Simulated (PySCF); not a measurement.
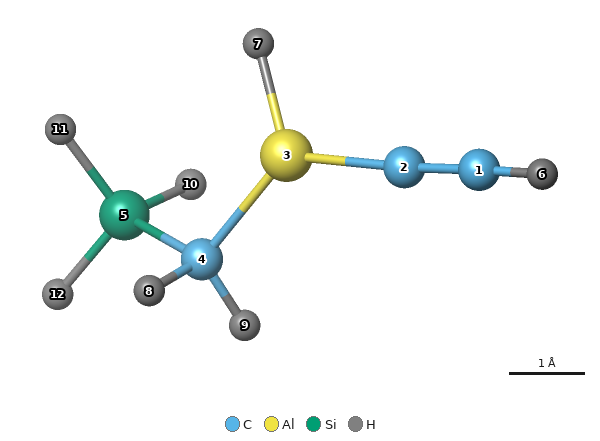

Figure 1. The input geometry (ball-and-stick view, seen at a tilt; atoms are numbered from 1 in the order of the input). Sticks mark near contacts. Bond lengths as drawn: Al–C 1.94 to 1.95 Å, Al–H 1.57 Å, C–C 1.24 Å, C–H 1.02 to 1.10 Å, C–Si 1.91 Å and H–Si 1.46 to 1.48 Å.

**Run report: C3H7AlSi, geometry relaxation**

System: C3H7AlSi.
Method: PBE0-D3(BJ)/def2-SVP geometry optimisation, gas phase (PySCF 2.14.0).

### Input file
```
{"job": {"xc": "PBE0", "basis": "def2-SVP", "d3": "d3bj", "grid": 1, "shake": 0.01, "kind": "geom"}, "charge": 0, "multiplicity": 1}
C      2.297980    -2.964410    -1.222380
C      1.714090    -1.979170    -0.748720
Al     0.884840    -0.390650     0.027380
C     -0.992990     0.048780     0.246200
Si    -1.313020     1.909950     0.512290
H      2.756010    -3.773820    -1.649320
H      1.932290     0.660570     0.544600
H     -1.451660    -0.486260     1.094980
H     -1.605930    -0.271190    -0.607650
H     -0.876910     2.655420    -0.659930
H     -0.571220     2.380690     1.705340
H     -2.733770     2.181830     0.748170
```

The first line tells a small driver script what to run in PySCF; the rest is the geometry in Å.

Command:
```bash
OMP_NUM_THREADS=1 python <driver script> task.json out
```

### Log
```
step   0  E = -649.74632104  max force = 0.065170
step   1  E = -649.75175385  max force = 0.013248
step   2  E = -649.75305765  max force = 0.005280
step   3  E = -649.75332276  max force = 0.002187
step   4  E = -649.75342882  max force = 0.001032
step   5  E = -649.75346304  max force = 0.000759
step   6  E = -649.75348269  max force = 0.000729
step   7  E = -649.75350711  max force = 0.000607
step   8  E = -649.75353274  max force = 0.000770
step   9  E = -649.75355873  max force = 0.001231
step  10  E = -649.75358340  max force = 0.002202
step  11  E = -649.75367736  max force = 0.002237
step  12  E = -649.75409771  max force = 0.001774
step  13  E = -649.75418139  max force = 0.002056
step  14  E = -649.75435927  max force = 0.001705
step  15  E = -649.75447637  max force = 0.000988
step  16  E = -649.75450835  max force = 0.000643
step  17  E = -649.75454364  max force = 0.000391
step  18  E = -649.75457747  max force = 0.000527
step  19  E = -649.75460991  max force = 0.000622
step  20  E = -649.75465799  max force = 0.000743
step  21  E = -649.75457283  max force = 0.001926
step  22  E = -649.75469266  max force = 0.000890
step  23  E = -649.75471921  max force = 0.000642
step  24  E = -649.75473646  max force = 0.000408
step  25  E = -649.75474549  max force = 0.000198
optimisation converged
```

### Trajectory as extended XYZ (Å, eV, eV/Å), 9 of the 26 frames kept, from step=0 to step=25
```
12
Properties=species:S:1:pos:R:3:forces:R:3 step=0 energy=-17680.49796
C     2.2980   -2.9644   -1.2224   -2.0154   3.3512   1.5768
C     1.7141   -1.9792   -0.7487    0.3506  -0.9632  -0.4336
Al    0.8848   -0.3906    0.0274    0.4619  -0.4095  -0.1160
C    -0.9930    0.0488    0.2462   -0.3746   0.3684  -0.0338
Si   -1.3130    1.9100    0.5123    0.2924  -1.0708   0.3747
H     2.7560   -3.7738   -1.6493    1.1593  -1.9666  -0.9663
H     1.9323    0.6606    0.5446    0.1618   0.1653   0.0758
H    -1.4517   -0.4863    1.0950    0.1504  -0.0626   0.2089
H    -1.6059   -0.2712   -0.6077   -0.0197  -0.0833  -0.2887
H    -0.8769    2.6554   -0.6599    0.2493   0.4412  -0.6034
H    -0.5712    2.3807    1.7053    0.1721   0.1298   0.1713
H    -2.7338    2.1818    0.7482   -0.5881   0.1001   0.0343
12
Properties=species:S:1:pos:R:3:forces:R:3 step=3 energy=-17680.68848
C     2.1055   -2.9196   -1.2247    0.0137  -0.0997  -0.0748
C     1.6636   -1.9006   -0.7154    0.0345  -0.0097   0.0059
Al    1.0314   -0.2881    0.0963   -0.0113   0.0308   0.0114
C    -0.8841    0.0518    0.2400   -0.1124   0.0764  -0.0114
Si   -1.3526    1.8503    0.5010   -0.0308   0.0291  -0.0240
H     2.4896   -3.8180   -1.6815   -0.0273   0.0681   0.0464
H     2.1060    0.7477    0.6327   -0.0054  -0.0129   0.0084
H    -1.2946   -0.5325    1.0862    0.0622  -0.0158   0.0080
H    -1.4009   -0.3293   -0.6599    0.0489  -0.0280   0.0140
H    -0.9021    2.6769   -0.6691   -0.0189  -0.0268   0.0561
H    -0.6885    2.3948    1.7289   -0.0124  -0.0115  -0.0238
H    -2.8335    2.0382    0.6563    0.0592  -0.0001  -0.0164
12
Properties=species:S:1:pos:R:3:forces:R:3 step=6 energy=-17680.69284
C     2.0667   -2.9146   -1.2406   -0.0201   0.0103   0.0119
C     1.6691   -1.8860   -0.7137    0.0175   0.0153  -0.0016
Al    1.0634   -0.2683    0.1165   -0.0118  -0.0045  -0.0056
C    -0.8560    0.0642    0.2475    0.0375  -0.0166  -0.0173
Si   -1.3732    1.8487    0.4871    0.0039  -0.0043   0.0031
H     2.4146   -3.8217   -1.7029    0.0084  -0.0137  -0.0110
H     2.1467    0.7398    0.6837    0.0027  -0.0021   0.0058
H    -1.2307   -0.5320    1.1018   -0.0084   0.0123   0.0099
H    -1.3417   -0.3587   -0.6499   -0.0219  -0.0023   0.0093
H    -0.9185    2.6815   -0.6715    0.0061   0.0055  -0.0096
H    -0.7443    2.4098    1.7239   -0.0033   0.0005   0.0055
H    -2.8563    2.0090    0.6090   -0.0106  -0.0004  -0.0004
12
Properties=species:S:1:pos:R:3:forces:R:3 step=9 energy=-17680.69490
C     2.0219   -2.8619   -1.3216    0.0461   0.0079  -0.0105
C     1.6939   -1.8520   -0.7162   -0.0633  -0.0071  -0.0156
Al    1.0898   -0.2876    0.2114    0.0617  -0.0082  -0.0213
C    -0.8257    0.0546    0.3173   -0.0577  -0.0401   0.0418
Si   -1.3725    1.8448    0.4199    0.0026  -0.0362   0.0081
H     2.3253   -3.7456   -1.8563   -0.0082  -0.0025   0.0084
H     2.1762    0.6539    0.8793   -0.0211   0.0079   0.0139
H    -1.1847   -0.4604    1.2309   -0.0008   0.0323   0.0038
H    -1.3314   -0.4507   -0.5246    0.0275   0.0106  -0.0103
H    -0.8662    2.6139   -0.7618   -0.0044   0.0155   0.0068
H    -0.8236    2.4796    1.6590    0.0116   0.0149  -0.0158
H    -2.8633    1.9832    0.4536    0.0060   0.0049  -0.0091
12
Properties=species:S:1:pos:R:3:forces:R:3 step=12 energy=-17680.70957
C     1.9855   -2.5984   -1.5805    0.0653   0.0076   0.0236
C     1.6525   -1.7512   -0.7646   -0.0807  -0.0242  -0.0463
Al    1.0263   -0.4563    0.4974   -0.0241   0.0707   0.0876
C    -0.8686   -0.0132    0.5905   -0.0331   0.0761  -0.0193
Si   -1.2741    1.7833    0.2205    0.0095   0.0594  -0.0912
H     2.2972   -3.3440   -2.2926   -0.0182   0.0210   0.0096
H     2.0525    0.2681    1.4634    0.0469  -0.0346  -0.0133
H    -1.2391   -0.1882    1.6179    0.0292  -0.0698  -0.0028
H    -1.4519   -0.6539   -0.0915    0.0076  -0.0376  -0.0011
H    -0.6254    2.2476   -1.0510   -0.0058  -0.0486   0.0035
H    -0.7678    2.6732    1.3115   -0.0055  -0.0245   0.0213
H    -2.7474    2.0047    0.0701    0.0088   0.0043   0.0283
12
Properties=species:S:1:pos:R:3:forces:R:3 step=16 energy=-17680.72074
C     1.9529   -2.3917   -1.6614   -0.0114   0.0032  -0.0002
C     1.5680   -1.6699   -0.7534    0.0045   0.0063   0.0095
Al    0.9645   -0.5417    0.6723   -0.0023  -0.0182   0.0026
C    -0.9086   -0.0096    0.7250    0.0331   0.0042   0.0037
Si   -1.2122    1.7333    0.0940   -0.0134  -0.0181   0.0137
H     2.2905   -3.0255   -2.4628    0.0064  -0.0066  -0.0048
H     2.0116   -0.0582    1.7585   -0.0025   0.0006   0.0029
H    -1.2802   -0.0576    1.7642   -0.0168   0.0116  -0.0075
H    -1.5018   -0.7127    0.1153    0.0047   0.0016  -0.0093
H    -0.5315    1.9413   -1.2249   -0.0054   0.0063  -0.0080
H    -0.6473    2.7311    1.0559    0.0076   0.0053  -0.0089
H    -2.6663    2.0330   -0.0919   -0.0045   0.0036   0.0063
12
Properties=species:S:1:pos:R:3:forces:R:3 step=19 energy=-17680.72351
C     1.9736   -2.3755   -1.6502   -0.0112  -0.0009  -0.0101
C     1.5626   -1.6828   -0.7309    0.0145   0.0018  -0.0072
Al    0.9448   -0.5866    0.7135    0.0184   0.0030   0.0086
C    -0.9069    0.0119    0.7188   -0.0320  -0.0161  -0.0129
Si   -1.2028    1.7463    0.0641    0.0029   0.0150  -0.0079
H     2.3347   -2.9833   -2.4623   -0.0051   0.0035   0.0130
H     1.9714   -0.1964    1.8557   -0.0110   0.0072   0.0065
H    -1.3087   -0.0161    1.7477    0.0150  -0.0069   0.0067
H    -1.5027   -0.6861    0.1041   -0.0006   0.0045   0.0007
H    -0.6201    1.9039   -1.3072   -0.0055  -0.0055   0.0042
H    -0.5461    2.7566    0.9529    0.0078  -0.0029  -0.0033
H    -2.6600    2.0800   -0.0151    0.0068  -0.0027   0.0017
12
Properties=species:S:1:pos:R:3:forces:R:3 step=22 energy=-17680.72576
C     1.9765   -2.1972   -1.6748   -0.0205  -0.0102   0.0051
C     1.5308   -1.6188   -0.6949    0.0438   0.0182   0.0397
Al    0.8675   -0.6942    0.8465   -0.0209   0.0189  -0.0342
C    -0.9385    0.0259    0.7847   -0.0307   0.0458  -0.0008
Si   -1.1285    1.7009   -0.0439    0.0437  -0.0107  -0.0063
H     2.3651   -2.7099   -2.5370    0.0081  -0.0054  -0.0227
H     1.7999   -0.5282    2.1163    0.0107  -0.0087  -0.0069
H    -1.3372    0.1248    1.8098   -0.0106  -0.0361  -0.0007
H    -1.5836   -0.6775    0.2281   -0.0069  -0.0194   0.0223
H    -0.6599    1.6473   -1.4638    0.0019  -0.0103  -0.0085
H    -0.3024    2.7315    0.6630   -0.0079   0.0053   0.0071
H    -2.5499    2.1671   -0.0431   -0.0109   0.0127   0.0057
12
Properties=species:S:1:pos:R:3:forces:R:3 step=25 energy=-17680.72720
C     1.9848   -2.2069   -1.6685   -0.0068  -0.0039   0.0006
C     1.5525   -1.6106   -0.6932    0.0080   0.0058  -0.0022
Al    0.8698   -0.6706    0.8295   -0.0055  -0.0001   0.0022
C    -0.9521    0.0138    0.7742   -0.0007  -0.0102   0.0092
Si   -1.1344    1.6995   -0.0324   -0.0041  -0.0022   0.0013
H     2.3639   -2.7329   -2.5277    0.0032   0.0026   0.0004
H     1.8084   -0.4636    2.0890    0.0021  -0.0004  -0.0015
H    -1.3499    0.0847    1.8019   -0.0029   0.0073  -0.0030
H    -1.5878   -0.6920    0.2101    0.0062  -0.0005  -0.0056
H    -0.6524    1.6551   -1.4487   -0.0008   0.0019  -0.0005
H    -0.3105    2.7177    0.6951    0.0007   0.0000  -0.0012
H    -2.5527    2.1777   -0.0383    0.0007  -0.0002   0.0003
```

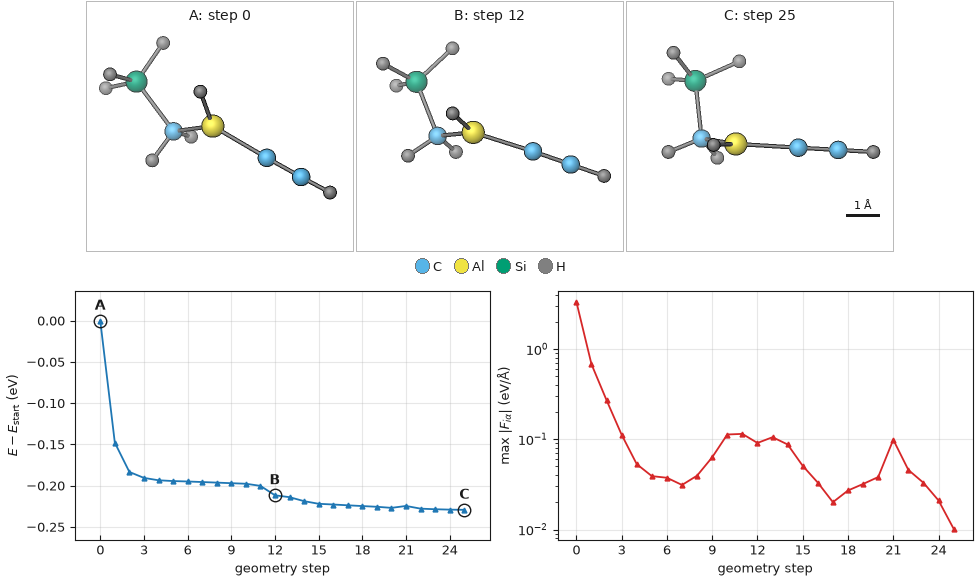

Figure 2. Frames of the relaxation (ball-and-stick view, seen at a tilt) above the curves, on which the letters mark them (steps are counted from 0).

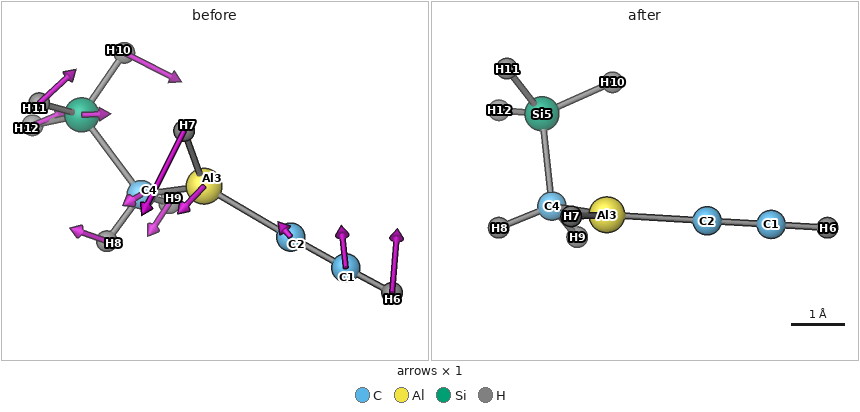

Figure 3. Before (left) and after (right) the relaxation, at one scale (ball-and-stick view, seen at a tilt). The pink arrows give the displacements, at true length. The energy falls by 0.229 eV in 25 geometry steps. The largest force component goes from 3.4 to 0.01 eV/Å. The largest move after the best rigid fit is that of H7, 1.96 Å. By element the largest moves are H 1.96 Å, C 0.98 Å, Al 0.85 Å, Si 0.59 Å. Among the contacts that change: C1–H6 1.023 → 1.076 Å, Si5–H10 1.456 → 1.497 Å, C2–Al3 1.953 → 1.915 Å, Si5–H12 1.466 → 1.497 Å. Among the angles that change: C2–Al3–C4 129.8° → 118.9°, C2–Al3–H7 113.1° → 119.0°, H8–C4–H9 103.0° → 108.0°. (Atoms are counted from 1 in the order of the input.)

### Results in brief

- outcome: converged
- total energy: −649.754745 hartree
- dipole moment: 1.03 D
- point group: C1
- hardware: 1 CPU thread, shared host
- wall time: 2.1 min
- peak memory: 0.48 GiB

Hardware: one thread of Arm Neoverse V1. The machine was shared with other jobs.
